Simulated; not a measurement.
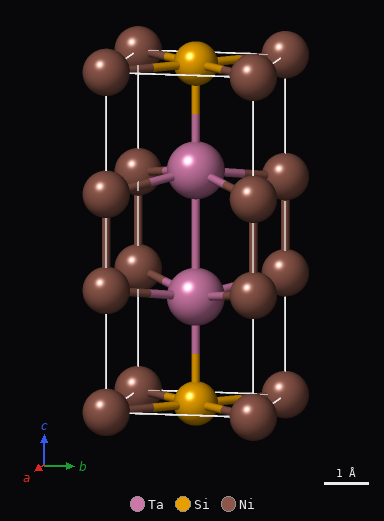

The figure gives a ball-and-stick picture of the atoms, viewed slightly off an axis. Thin lines show the conventional unit cell, with boundary atoms drawn in all their periodic places. Cell: a = 3.44 Å, b = 3.44 Å, c = 7.86 Å, α = 90.00°, β = 90.00°, γ = 90.00°.

The structure was taken from a random cell made by a generator, so it need not be a real form of the compound. Earlier steps of the study may have refined or changed the cell and positions. It was run through an electronic-structure code as a DFT input.

Characterise what is shown.

Answer. The compound is Ta2SiNi3. It takes space group P4/mmm (No. 123) on a primitive tetragonal lattice. In the cell are 2 Ta, 1 Si, 3 Ni, which makes 1 formula unit. Within bonding distance, the neighbour counts come to Ta 6, Si 6 and Ni 4 to 5 (mean 4.7). Not all metal-metal contacts are counted.

All computed values are from DFT PBE, scalar-relativistic, plane waves, PAW. Settings: a 420 eV plane-wave basis, a 12×12×6 k-point mesh, Gaussian smearing of 0.1 eV, no spin polarisation (a spin-restricted run, not always the ground state).

Predict the gap.

Answer. A metal: bands cross the Fermi level.

List the Bader charges.

Answer. Ta +0.95 e; Si -0.15 e; Ni -0.81 to -0.12 e.

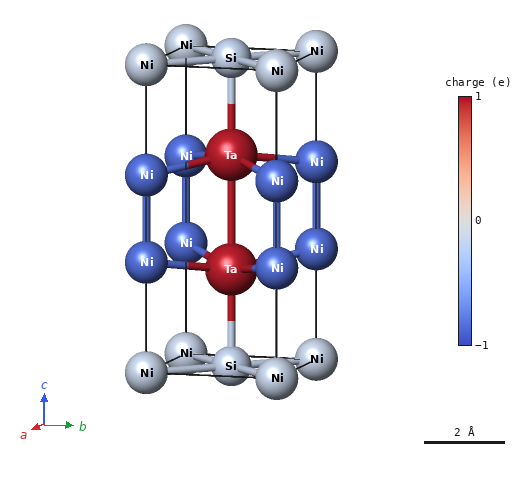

The atoms coloured by those charges. The run's cell of 6 atoms is drawn.

Is the structure in equilibrium?

Answer. Yes. All forces vanish to within 0.01 eV/Å. The pressure is 0.0 GPa, close to zero.

Time and hardware: the PBE single point behind this (6 atoms in its input) needed 3.8 min (wall time) on one thread of Intel Xeon Platinum 8259CL (Skylake/Cascade Lake), with a peak memory of 0.89 GiB. The command was `dft run input.yaml --threads 1 --pin off --max-ram 2560MiB --backend cpu --events-out ev --progress --plain --runs-dir out`. The host was shared, and the program was a development build.
